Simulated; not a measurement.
**A ladder of settings on Cu/Pt superlattice along [001] (72 atoms)**

Aim: see how far forces, energy and pressure of Cu/Pt superlattice along [001] (72 atoms) move when the settings change, and what each change costs. A setting counts as converged where the r.m.s. difference of forces stays under 1 % of the r.m.s. force.

Method: Kohn-Sham DFT, PBE, PAW (set soft_2), plane waves.

## (1) Set-up

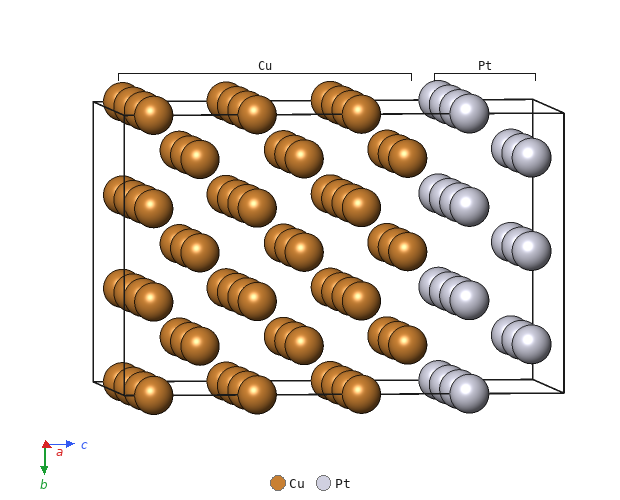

The starting structure, seen from the side, with the c axis across the page (copper orange, platinum light grey). Some periodic images of atoms are drawn too.

The cell holds 72 atoms: 54 Cu and 18 Pt. Cell: a = 8.324 Å, b = 8.324 Å, c = 13.130 Å, α = 90.0°, β = 90.0°, γ = 90.0°. It derives from Cu and Pt. Fcc lattice with in-plane constant 3.924 Å; 3 periods of Cu and 1 of Pt along [001], 3 x 3 in-plane cells; the two parts stretched along z by 0.8705 and 1.0; minimised with a classical potential (one cell length free). Regions: Cu, 54 atoms (54 Cu); Pt, 18 atoms (18 Pt).

Limits known from the start: The host structure and its lattice constant were typed by rule, without a check against the phase diagram. No spin–orbit coupling is included, so levels derived from the heavy atoms are approximate.

## (2) Plane-wave single point

This run is the reference for what follows, at a cutoff of 420 eV.

Input file input.yaml:

```yaml
crystal:
  lattice:
    - [8.32406, 0.0, 0.0]
    - [0.0, 8.32406, 0.0]
    - [0.0, 0.0, 13.12984]
  atoms:
    - { symbol: Cu, position: [0.0, 0.0, 0.04396] }
    - { symbol: Cu, position: [0.33333, 0.0, 0.04396] }
    - { symbol: Cu, position: [0.66667, 0.0, 0.04396] }
    - { symbol: Cu, position: [0.0, 0.33333, 0.04396] }
    - { symbol: Cu, position: [0.33333, 0.33333, 0.04396] }
    - { symbol: Cu, position: [0.66667, 0.33333, 0.04396] }
    - { symbol: Cu, position: [0.16667, 0.16667, 0.16097] }
    - { symbol: Cu, position: [0.5, 0.16667, 0.16097] }
    - { symbol: Cu, position: [0.83333, 0.16667, 0.16097] }
    - { symbol: Cu, position: [0.0, 0.0, 0.27942] }
    - { symbol: Cu, position: [0.33333, 0.0, 0.27942] }
    - { symbol: Cu, position: [0.66667, 0.0, 0.27942] }
    - { symbol: Cu, position: [0.0, 0.66667, 0.04396] }
    - { symbol: Cu, position: [0.33333, 0.66667, 0.04396] }
    - { symbol: Cu, position: [0.66667, 0.66667, 0.04396] }
    - { symbol: Cu, position: [0.16667, 0.5, 0.16097] }
    - { symbol: Cu, position: [0.5, 0.5, 0.16097] }
    - { symbol: Cu, position: [0.83333, 0.5, 0.16097] }
    - { symbol: Cu, position: [0.0, 0.33333, 0.27942] }
    - { symbol: Cu, position: [0.33333, 0.33333, 0.27942] }
    - { symbol: Cu, position: [0.66667, 0.33333, 0.27942] }
    - { symbol: Cu, position: [0.16667, 0.16667, 0.39803] }
    - { symbol: Cu, position: [0.5, 0.16667, 0.39803] }
    - { symbol: Cu, position: [0.83333, 0.16667, 0.39803] }
    - { symbol: Cu, position: [0.0, 0.0, 0.51647] }
    - { symbol: Cu, position: [0.33333, 0.0, 0.51647] }
    - { symbol: Cu, position: [0.66667, 0.0, 0.51647] }
    - { symbol: Cu, position: [0.16667, 0.83333, 0.16097] }
    - { symbol: Cu, position: [0.5, 0.83333, 0.16097] }
    - { symbol: Cu, position: [0.83333, 0.83333, 0.16097] }
    - { symbol: Cu, position: [0.0, 0.66667, 0.27942] }
    - { symbol: Cu, position: [0.33333, 0.66667, 0.27942] }
    - { symbol: Cu, position: [0.66667, 0.66667, 0.27942] }
    - { symbol: Cu, position: [0.16667, 0.5, 0.39803] }
    - { symbol: Cu, position: [0.5, 0.5, 0.39803] }
    - { symbol: Cu, position: [0.83333, 0.5, 0.39803] }
    - { symbol: Cu, position: [0.0, 0.33333, 0.51647] }
    - { symbol: Cu, position: [0.33333, 0.33333, 0.51647] }
    - { symbol: Cu, position: [0.66667, 0.33333, 0.51647] }
    - { symbol: Cu, position: [0.16667, 0.16667, 0.63349] }
    - { symbol: Cu, position: [0.5, 0.16667, 0.63349] }
    - { symbol: Cu, position: [0.83333, 0.16667, 0.63349] }
    - { symbol: Pt, position: [0.0, 0.0, 0.76212] }
    - { symbol: Pt, position: [0.33333, 0.0, 0.76212] }
    - { symbol: Pt, position: [0.66667, 0.0, 0.76212] }
    - { symbol: Cu, position: [0.16667, 0.83333, 0.39803] }
    - { symbol: Cu, position: [0.5, 0.83333, 0.39803] }
    - { symbol: Cu, position: [0.83333, 0.83333, 0.39803] }
    - { symbol: Cu, position: [0.0, 0.66667, 0.51647] }
    - { symbol: Cu, position: [0.33333, 0.66667, 0.51647] }
    - { symbol: Cu, position: [0.66667, 0.66667, 0.51647] }
    - { symbol: Cu, position: [0.16667, 0.5, 0.63349] }
    - { symbol: Cu, position: [0.5, 0.5, 0.63349] }
    - { symbol: Cu, position: [0.83333, 0.5, 0.63349] }
    - { symbol: Pt, position: [0.0, 0.33333, 0.76212] }
    - { symbol: Pt, position: [0.33333, 0.33333, 0.76212] }
    - { symbol: Pt, position: [0.66667, 0.33333, 0.76212] }
    - { symbol: Pt, position: [0.16667, 0.16667, 0.91532] }
    - { symbol: Pt, position: [0.5, 0.16667, 0.91532] }
    - { symbol: Pt, position: [0.83333, 0.16667, 0.91532] }
    - { symbol: Cu, position: [0.16667, 0.83333, 0.63349] }
    - { symbol: Cu, position: [0.5, 0.83333, 0.63349] }
    - { symbol: Cu, position: [0.83333, 0.83333, 0.63349] }
    - { symbol: Pt, position: [0.0, 0.66667, 0.76212] }
    - { symbol: Pt, position: [0.33333, 0.66667, 0.76212] }
    - { symbol: Pt, position: [0.66667, 0.66667, 0.76212] }
    - { symbol: Pt, position: [0.16667, 0.5, 0.91532] }
    - { symbol: Pt, position: [0.5, 0.5, 0.91532] }
    - { symbol: Pt, position: [0.83333, 0.5, 0.91532] }
    - { symbol: Pt, position: [0.16667, 0.83333, 0.91532] }
    - { symbol: Pt, position: [0.5, 0.83333, 0.91532] }
    - { symbol: Pt, position: [0.83333, 0.83333, 0.91532] }
kpoints:
  mp_grid: { grid: [2, 2, 2] }
hamiltonian:
  xc: pbe
scf:
  occupations: { method: cold, width: 0.15 }
output:
  forces: true
  stress: true
  populations: intrinsic
  dos:
    method: { smearing: { sigma: 0.08 } }
    de: 0.1
    projected:
      site_lists:
        Cu: [0, 1, 2, 3, 4, 5, 6, 7, 8, 9, 10, 11, 12, 13, 14, 15, 16, 17, 18, 19, 20, 21, 22, 23, 24, 25, 26, 27, 28, 29, 30, 31, 32, 33, 34, 35, 36, 37, 38, 39, 40, 41, 45, 46, 47, 48, 49, 50, 51, 52, 53, 60, 61, 62]
        Pt: [42, 43, 44, 54, 55, 56, 57, 58, 59, 63, 64, 65, 66, 67, 68, 69, 70, 71]
  eigenvalues: true
  write_density: true
  write_potential: true
  volumetric_format: npy
  elf: true
```

On the command line:

```sh
$ dft run input.yaml --threads 4 --pin off --max-ram 8192MiB --backend cpu --events-out ev --progress --plain --runs-dir out
```

Numbers of over 12 decimals in the logs are rounded to 6 here.

What it wrote:

```text
Warning: the atoms were moved onto the symmetric positions of the space group found under crystal.symmetry.tolerance 1.0e-5 (fractional; no operation is sought that the atoms, as they stand in a round, miss by more than twice it, and no atom is moved by as much as it), and the run uses the moved positions. [...]
Engine: dft, aarch64-unknown-linux-gnu
Pseudopotentials: kind: paw
Pseudopotential: Cu, paw, valence charge 19, recommended cutoff 420 eV (normal), Cu.paw
Pseudopotential: Pt, paw, valence charge 18, recommended cutoff 420 eV (normal), Pt.paw
Functional definition: PBE
  parameter kappa = 0.804
  parameter beta = 0.066725
  exchange = pbe_x(kappa = kappa, mu = beta*pi^2/3)
  correlation = pbe_c(beta = beta)
Crystal: 72 atoms, lattice volume = 909.766 Å³
Basis set: ecut = 420 eV, 17699 PW (Γ), exchange–correlation on 120×120×180 points (8 copies of the dense FFT grid, shifted against one another)
Bands: 810, of which v1, the nominal top of the filled ones, is band 675 counted from 1 (674 counted from 0)
Symmetry: 144 space group operations
Space group: P4/nmm (ITA 129), of the structure as read, at distance tolerance 9.7e-5 Å
k-points: 6 of 8
Non-local potential: Cu, projectors of the file, l = 0: 3, l = 1: 2, l = 2: 3, l = 3: 1
Non-local potential: Pt, projectors of the file, l = 0: 3, l = 1: 2, l = 2: 2, l = 3: 1
PAW form: soft (Blöchl's): semilocal exchange-correlation on the pseudo side does not see the compensation charge
PAW one-centre angular grid: Cu, 590 points (default); XC on 64 Gauss nodes
PAW one-centre angular grid: Pt, 590 points (default); XC on 64 Gauss nodes
Initial density: superposition of atomic densities (neutral atoms: chi_scale 0, normalization atom), corrected by the library's trained network
Initial wavefunctions: pseudopotential atomic-orbital guess
Functional: x = pbe(κ = 0.804, μ = 0.219515), c = pbe(β = 0.066725)
SCF iter   1: F=—  HF=-583176.207987 eV  |F-HF|=—  |Δ(HF+E_count)|=         —  Δρ=9.17e-3  dr2=3.27e0  ethr=1.77e-3  ⟨swp⟩=4.8  Hψ=16276  notcnv=0  defer=151
preconditioner: auto → Kerker (q_TF=auto, 2.914 Å⁻¹)  [metal: Δε(μ)=0.038 eV  Ē_g=9.633 eV  σ=0.150 eV  W_gap=0.16  n_scr=376 (ndim 8)  ℏωp=34.3 eV  f_vac=0.000  D(μ)=36.50/eV (n_scr^D=302)]
SCF iter   2: F=—  HF=-583176.124342 eV  |F-HF|=—  |Δ(HF+E_count)|=   8.36e-2  S|Δr|=    0.00e0  Δρ=4.17e-3  dr2=1.22e0  ethr=2.42e-4  ⟨swp⟩=1.0  Hψ=5592  notcnv=0  defer=151
SCF iter   3: F=—  HF=-583176.086469 eV  |F-HF|=—  |Δ(HF+E_count)|=   3.79e-2  S|Δr|=    0.00e0  Δρ=2.25e-3  dr2=2.26e-1  ethr=9.05e-5  ⟨swp⟩=1.8  Hψ=4173  notcnv=0  defer=151
SCF iter   4: F=—  HF=-583176.076360 eV  |F-HF|=—  |Δ(HF+E_count)|=   1.01e-2  S|Δr|=    0.00e0  Δρ=8.91e-4  dr2=3.48e-2  ethr=1.68e-5  ⟨swp⟩=2.0  Hψ=5666  notcnv=0  defer=151
SCF iter   5: F=—  HF=-583176.073411 eV  |F-HF|=—  |Δ(HF+E_count)|=   2.95e-3  S|Δr|=    0.00e0  Δρ=3.76e-4  dr2=7.88e-3  ethr=2.57e-6  ⟨swp⟩=2.0  Hψ=6586  notcnv=0  defer=151
SCF iter   6: F=—  HF=-583176.073228 eV  |F-HF|=—  |Δ(HF+E_count)|=   1.83e-4  S|Δr|=    0.00e0  Δρ=1.23e-4  dr2=4.38e-4  ethr=5.84e-7  ⟨swp⟩=2.0  Hψ=4375  notcnv=0  defer=151
SCF iter   7: F=—  HF=-583176.072632 eV  |F-HF|=—  |Δ(HF+E_count)|=   5.96e-4  S|Δr|=    0.00e0  Δρ=1.52e-4  dr2=1.71e-4  ethr=3.24e-8  ⟨swp⟩=2.0  Hψ=6346  notcnv=0  defer=151
SCF iter   8: F=—  HF=-583176.072567 eV  |F-HF|=—  |Δ(HF+E_count)|=   6.47e-5  S|Δr|=    0.00e0  Δρ=4.05e-5  dr2=5.14e-5  ethr=1.27e-8  ⟨swp⟩=2.0  Hψ=7097  notcnv=0  defer=151
SCF iter   9: F=—  HF=-583176.072303 eV  |F-HF|=—  |Δ(HF+E_count)|=   2.64e-4  S|Δr|=    0.00e0  Δρ=1.15e-5  dr2=3.90e-6  ethr=3.81e-9  ⟨swp⟩=1.8  Hψ=5810  notcnv=0  defer=155
SCF iter  10: F=—  HF=-583176.072302 eV  |F-HF|=—  |Δ(HF+E_count)|=   3.17e-7  S|Δr|=    0.00e0  Δρ=9.13e-6  dr2=9.45e-7  ethr=2.89e-10  ⟨swp⟩=2.0  Hψ=6446  notcnv=0  defer=155
SCF iter  11: F=—  HF=-583176.072302 eV  |F-HF|=—  |Δ(HF+E_count)|=   1.27e-7  S|Δr|=    0.00e0  Δρ=3.73e-6  dr2=1.47e-7  ethr=7.00e-11  ⟨swp⟩=2.0  Hψ=6171  notcnv=0  defer=155
SCF iter  12: F=-583176.072302 eV  HF=-583176.072302 eV  |F-HF|=4.37e-8  |Δ(HF+E_count)|=   6.52e-9  S|Δr|=    0.00e0  Δρ=1.52e-6  dr2=5.03e-8  ethr=7.41e-12  ⟨swp⟩=11.8  Hψ=33237  notcnv=0
SCF 1 converged in 12 iterations: F = -583176.072302 eV  dr2 = 5.03e-8
  greatest PAW one-centre occupation: 1.000 electrons in one spin orbital (limit 2), on the Pt atom at site 71 (counted from 0), in its partial waves of l = 0
SCF converged after 12 iterations
Stability not checked: this state was not tested for a lower state beside it, because cold or Methfessel-Paxton smearing, or corrected tetrahedra, fill the levels in a way that the test cannot read (fill_not_monotonic; see scf.lower_state_search)
Free energy (F): -583176.072302 eV
Harris-Foulkes:  -583176.072302 eV  (|F-HF|=4.37e-8)
Internal energy: -583176.399882 eV  (E = F + TS)
E sigma→0 (E₀):  -583176.181496 eV
Entropy (-TS):   0.327580 eV (4.550 meV/atom)
Fermi energy:    18.418353 eV
--- Per-component energies (eV) ---
  E_band       = -21199.777242
  E_kinetic    = 27690.308411
  E_local      = -260998.664459  (includes V_loc(G=0)·N_el)
  E_nonlocal   = 24669.628952
  E_hartree    = 114381.590143
  E_xc         = -9556.181675
  E_vxc        = -11703.030310  (∫ρ·V_xc dr)
  E_paw        = -259983.786515  (= ΣΔE_a)
  E_vpaw       = -29621.180987  (= ΣTr[D̂ρ^β])
  E_aug_tail   = 0.018222  (compensation charges beyond the density's cutoff)
  E_ewald      = -219379.312961
  E_smearing   = 0.327580  (= −TS)
  E_closure    = 0.000000  (closes the sum)
  Σ components = -583176.072302   (vs F -583176.072302, Δ=0.00e0)
--- Forces (eV/Å), atoms counted from 1 ---
  atom   1  Cu     0.00000000     0.00000000     0.34257786
  atom   2  Cu     0.00000000     0.00000000     0.34257786
  atom   3  Cu     0.00000000     0.00000000     0.34257786
  atom   4  Cu     0.00000000    -0.00000000     0.34257786
  atom   5  Cu     0.00000000     0.00000000     0.34257786
  atom   6  Cu     0.00000000     0.00000000     0.34257786
  atom   7  Cu     0.00000000    -0.00000000     0.10953177
  atom   8  Cu     0.00000000     0.00000000     0.10953177
  atom   9  Cu     0.00000000    -0.00000000     0.10953177
  atom  10  Cu    -0.00000000    -0.00000000     0.05650544
  atom  11  Cu    -0.00000000    -0.00000000     0.05650544
  atom  12  Cu    -0.00000000    -0.00000000     0.05650544
  atom  13  Cu     0.00000000     0.00000000     0.34257786
  atom  14  Cu     0.00000000     0.00000000     0.34257786
[...]
atom  71  Pt     0.00000000    -0.00000000    -0.09711278
  atom  72  Pt     0.00000000    -0.00000000    -0.09711278
  max |Σ_I F_I| component: 8.74e-16 eV/Å
--- Stress (GPa, compression-positive) ---
        3.927179      -0.000000      -0.000000
        0.000000       3.927179       0.000000
       -0.000000       0.000000       4.215064
  P = ⅓ Tr σ = 4.0231 GPa (40.231 kbar)
--- Band table (eV; the first three rows and the last of 6) ---
  k-point 0: bands = ["-93.9074", "-93.9015", "-93.9015", "-93.9015", [... 794 levels ...], "30.2067", "30.2067", "30.2067", "30.5949", "30.5949", "30.6065", "30.6065", "30.6065", "30.6065", "30.7596", "30.7596", "30.7596"]
[...]
--- intrinsic populations: 72 sites ---
  site symbol       q [e]
     0     Cu     18.8259
     1     Cu     18.8259
     2     Cu     18.8259
[...]
71     Pt     18.2839
  spilling = 0.000000 (of n_electrons = 1350.000000)
```

Elapsed: 4.5 min, on 4 threads of Arm Neoverse V2, shared host; peak memory 5.8 GiB.

Reading the cycles: dr2 is the Hartree energy of the density residual (eV), the measure of convergence; HF is the Harris–Foulkes estimate of the energy, which meets the free energy F at convergence.

The program notes that it cut back its work space to fit the memory limit and positions were snapped to a detected symmetry.

Numbers from this run:

```yaml
free_energy: -583176.0723 eV
free_energy_per_atom: -8099.6677 eV/atom
scf_cycles: 12
pressure: 4.023 GPa
r_m_s_force_component: 0.1088 eV/Å
longest_force: 0.3426 eV/Å
fermi_energy: 18.42 eV
levels_partly_filled_by_over_2_per_cent: 30
```

The r.m.s. force component of 0.11 eV/Å and the pressure of 4.0 GPa set the scale for the differences below.

## (3) Functional BLYP

BLYP pairs Becke exchange with LYP correlation, a common choice for molecules and liquids; it tends to underbind solids.

This step: Kohn-Sham DFT, BLYP, PAW (set soft_2), plane waves.

input.yaml, the sections that differ from step 2:

```yaml
hamiltonian:
  xc: blyp
output:
  forces: true
  stress: true
  populations: true
  dos:
    method: { smearing: { sigma: 0.15 } }
    de: 0.1
    projected:
      site_lists:
        Cu: [0, 1, 2, 3, 4, 5, 6, 7, 8, 9, 10, 11, 12, 13, 14, 15, 16, 17, 18, 19, 20, 21, 22, 23, 24, 25, 26, 27, 28, 29, 30, 31, 32, 33, 34, 35, 36, 37, 38, 39, 40, 41, 45, 46, 47, 48, 49, 50, 51, 52, 53, 60, 61, 62]
        Pt: [42, 43, 44, 54, 55, 56, 57, 58, 59, 63, 64, 65, 66, 67, 68, 69, 70, 71]
  eigenvalues: true
# crystal, kpoints, scf: as in step 2
```

What it wrote:

```text
[...]
Crystal: 72 atoms, lattice volume = 909.766 Å³
Basis set: ecut = 420 eV, 17699 PW (Γ), exchange–correlation on 120×120×180 points (8 copies of the dense FFT grid, shifted against one another)
Bands: 810, of which v1, the nominal top of the filled ones, is band 675 counted from 1 (674 counted from 0)
Symmetry: 144 space group operations
[...]
k-points: 6 of 8
[...]
SCF iter   1: F=—  HF=-584128.975977 eV  |F-HF|=—  |Δ(HF+E_count)|=         —  Δρ=2.15e-2  dr2=4.74e0  ethr=1.77e-3  ⟨swp⟩=4.8  Hψ=16683  notcnv=0  defer=176
[...]
SCF iter  11: F=—  HF=-584128.486486 eV  |F-HF|=—  |Δ(HF+E_count)|=   1.02e-7  S|Δr|=    0.00e0  Δρ=6.24e-6  dr2=7.72e-7  ethr=2.17e-10  ⟨swp⟩=2.0  Hψ=5255  notcnv=0  defer=469
SCF iter  12: F=-584128.486486 eV  HF=-584128.486486 eV  |F-HF|=3.27e-8  |Δ(HF+E_count)|=   3.09e-8  S|Δr|=    0.00e0  Δρ=1.76e-6  dr2=3.97e-8  ethr=7.41e-12  ⟨swp⟩=7.2  Hψ=22678  notcnv=0
SCF 1 converged in 12 iterations: F = -584128.486486 eV  dr2 = 3.97e-8
[...]
SCF converged after 12 iterations
[...]
Free energy (F): -584128.486486 eV
[...]
Internal energy: -584128.827814 eV  (E = F + TS)
E sigma→0 (E₀):  -584128.600262 eV
Entropy (-TS):   0.341329 eV (4.741 meV/atom)
Fermi energy:    18.877751 eV
Step filling:    the computed levels leave a gap of 0.0000 eV = 0.0 smearing widths at the electron count; against every level under it full and every level over it empty, smearing changes F+E_penalty+E_count by +72.119 meV and its σ→0 estimate by -41.657 meV
[...]
Σ components = -584128.486486   (vs F -584128.486486, Δ=0.00e0)
--- Forces (eV/Å), atoms counted from 1 ---
  atom   1  Cu    -0.00000000    -0.00000000     0.48167622
  atom   2  Cu    -0.00000000    -0.00000000     0.48167622
  atom   3  Cu    -0.00000000     0.00000000     0.48167622
  atom   4  Cu    -0.00000000    -0.00000000     0.48167622
[...]
atom  72  Pt     0.00000000    -0.00000000     0.07160723
  max |Σ_I F_I| component: 1.57e-15 eV/Å
--- Stress (GPa, compression-positive) ---
       14.116179       0.000000      -0.000000
        0.000000      14.116179       0.000000
       -0.000000       0.000000      14.192689
  P = ⅓ Tr σ = 14.1417 GPa (141.417 kbar)
--- Band table (eV; the first three rows and the last of 6) ---
[...]
--- Löwdin populations: 72 sites ---
  site symbol       q [e]
     0     Cu     18.7192
     1     Cu     18.7192
     2     Cu     18.7192
[...]
71     Pt     18.0253
  spilling = 0.007887 (of n_electrons = 1350.000000)
```

It took 4.6 min on 4 threads; peak memory 5.8 GiB.

Forces differ from the reference by 63 meV/Å r.m.s., 58 % of their size; the pressure by +10 GPa.

## (4) Γ point alone

Γ alone is the cheapest sampling; it is sound only if the cell is large enough.

This step: Kohn-Sham DFT, PBE, PAW (set soft_2), plane waves.

input.yaml: that of step 3 with these lines changed.

```diff
@@ -8,5 +8,5 @@
 kpoints:
-  mp_grid: { grid: [2, 2, 2] }
+  mp_grid: { grid: [1, 1, 1] }
 hamiltonian:
-  xc: blyp
+  xc: pbe
 scf:
@@ -18,3 +18,3 @@
   dos:
-    method: { smearing: { sigma: 0.15 } }
+    method: { smearing: { sigma: 0.1 } }
     de: 0.1
```

What it wrote:

```text
[...]
Crystal: 72 atoms, lattice volume = 909.766 Å³
Basis set: ecut = 420 eV, 17699 PW (Γ), exchange–correlation on 120×120×180 points (8 copies of the dense FFT grid, shifted against one another)
Bands: 810, of which v1, the nominal top of the filled ones, is band 675 counted from 1 (674 counted from 0)
Symmetry: 144 space group operations
[...]
k-points: 1
[...]
SCF iter   1: F=—  HF=-583173.867851 eV  |F-HF|=—  |Δ(HF+E_count)|=         —  Δρ=2.26e-2  dr2=3.72e0  ethr=1.77e-3  ⟨swp⟩=5.0  Hψ=2837  notcnv=0  defer=50
[...]
SCF iter  10: F=-583173.332224 eV  HF=-583173.332224 eV  |F-HF|=5.69e-8  |Δ(HF+E_count)|=   2.37e-7  S|Δr|=    0.00e0  Δρ=2.69e-6  dr2=4.93e-8  ethr=7.41e-12  ⟨swp⟩=8.0  Hψ=4751  notcnv=0
SCF 1 converged in 10 iterations: F = -583173.332224 eV  dr2 = 4.93e-8
[...]
SCF converged after 10 iterations
[...]
Free energy (F): -583173.332224 eV
[...]
Internal energy: -583173.137814 eV  (E = F + TS)
E sigma→0 (E₀):  -583173.267420 eV
Entropy (-TS):   -0.194410 eV (-2.700 meV/atom)
Fermi energy:    18.441202 eV
[...]
--- Forces (eV/Å), atoms counted from 1 ---
  atom   1  Cu    -0.00000000     0.00000000    -0.13866442
  atom   2  Cu    -0.00000000     0.00000000    -0.13866442
  atom   3  Cu    -0.00000000     0.00000000    -0.13866442
  atom   4  Cu    -0.00000000     0.00000000    -0.13866442
  atom   5  Cu    -0.00000000     0.00000000    -0.13866442
  atom   6  Cu    -0.00000000     0.00000000    -0.13866442
  atom   7  Cu     0.00000000    -0.00000000     0.03833561
  atom   8  Cu     0.00000000    -0.00000000     0.03833561
  atom   9  Cu     0.00000000    -0.00000000     0.03833561
  atom  10  Cu    -0.00000000    -0.00000000     0.11536965
  atom  11  Cu    -0.00000000    -0.00000000     0.11536965
  atom  12  Cu    -0.00000000    -0.00000000     0.11536965
  atom  13  Cu    -0.00000000     0.00000000    -0.13866442
  atom  14  Cu    -0.00000000     0.00000000    -0.13866442
[...]
atom  71  Pt     0.00000000     0.00000000    -0.62690687
  atom  72  Pt     0.00000000     0.00000000    -0.62690687
  max |Σ_I F_I| component: 6.66e-16 eV/Å
--- Stress (GPa, compression-positive) ---
        5.715593      -0.000000       0.000000
       -0.000000       5.715593      -0.000000
        0.000000      -0.000000       3.661608
  P = ⅓ Tr σ = 5.0309 GPa (50.309 kbar)
--- Band table (eV) ---
[...]
--- Löwdin populations: 72 sites ---
  site symbol       q [e]
     0     Cu     18.7049
     1     Cu     18.7049
     2     Cu     18.7049
[...]
71     Pt     18.0501
  spilling = 0.008172 (of n_electrons = 1350.000000)
```

It took 37 s on 4 threads; peak memory 2 GiB.

Forces differ from the reference by 208 meV/Å r.m.s., 192 % of their size, far over a tolerance of 1 %; the energy by +38 meV/atom and the pressure by +1.0 GPa. The setting is coarser than the default on purpose.

(Continued in part 2 of 3.)

[Logs are printed without paths, hosts, clocks, repeated set-up lines and the standing remarks that a program may print on its own settings, such as how far it seeks lower states.]

[Hosts, paths, dates, database ids (printed as entryN), source tags and the programs' standing remarks are cut or masked in the printed files.]
